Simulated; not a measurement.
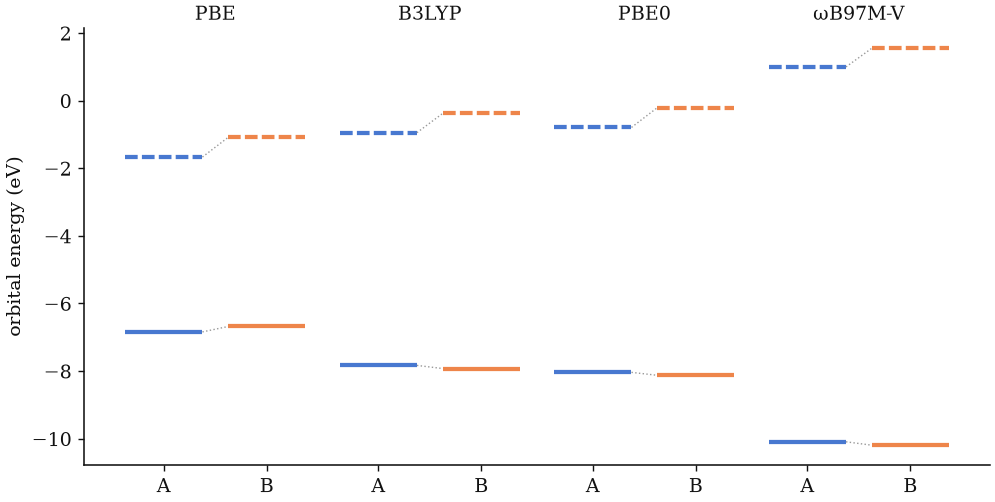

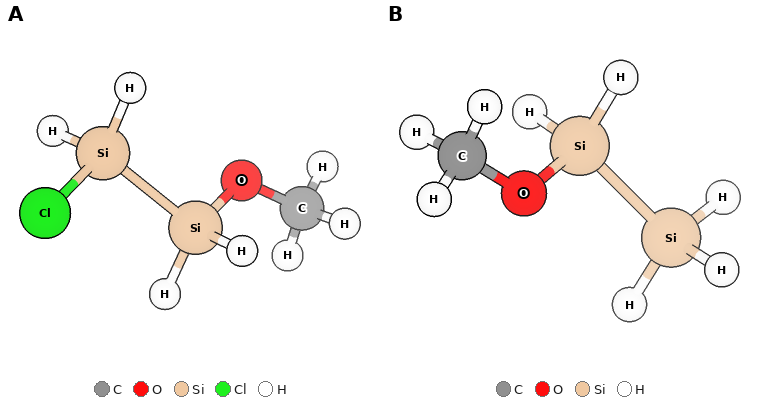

One change: A, CH₇ClOSi₂ (SMILES CO[SiH2][SiH2]Cl), becomes B, CH₈OSi₂ (SMILES CO[SiH2][SiH3]). Cl on Si is replaced by H. HOMO (solid) and LUMO (dashed) computed in def2-TZVPP at PBE0-D4/def2-TZVP geometries, both minima by their frequencies, gas phase. Empty levels above zero depend strongly on the basis.

**What does the change do to HOMO and LUMO?**

PBE: the HOMO rises by 0.16 eV, the LUMO rises by 0.58 eV, and the separation goes from 5.17 to 5.60 eV. B3LYP: the HOMO falls by 0.09 eV, the LUMO rises by 0.57 eV, and the separation goes from 6.89 to 7.55 eV. PBE0: the HOMO falls by 0.09 eV, the LUMO rises by 0.58 eV, and the separation goes from 7.25 to 7.92 eV. ωB97M-V: the HOMO falls by 0.10 eV, the LUMO rises by 0.55 eV, and the separation goes from 11.09 to 11.74 eV.

**Do the functionals agree on the effect?**

Not on every direction; the HOMO shift lies between −0.10 and 0.16 eV and the LUMO shift between 0.55 and 0.58 eV, while the separations themselves differ by up to 6.1 eV between functionals.

Note: one conformer of each flexible molecule.
